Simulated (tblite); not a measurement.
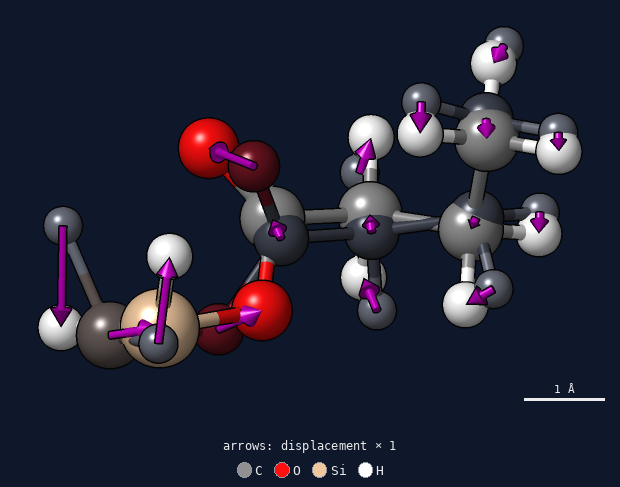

A relaxation of C$_{4}$H$_{9}$O$_{2}$Si (multiplicity 2). The starting structure is drawn faded, the final one solid; purple arrows show the displacements, at their true length. The two geometries are superimposed by the best rigid fit.

A ball-and-stick model, seen from a free direction.

Method: GFN2-xTB geometry optimisation, gas phase (tblite). 

**What happened in the run?**

The energy falls by 0.816 eV in 174 geometry steps. An H atom moves most after the best rigid fit: 1.31 Å. By element the largest moves are H 1.31 Å, O 1.07 Å, Si 0.77 Å, C 0.33 Å. Among the contacts that change: O–Si 1.760 → 1.670 Å, C–O 1.269 → 1.203 Å, C–O 1.391 → 1.328 Å, H–Si 1.500 → 1.450 Å. Among the angles between lasting bonds that change: H–Si–H 103.9° → 118.2°, C–C–H 117.5° → 110.6°, C–C–H 116.2° → 110.5°. Among other motions, groups turn about C–C by about 65°. The run took 1.1 s on 1 thread of Arm Neoverse V1, with other jobs on the host.
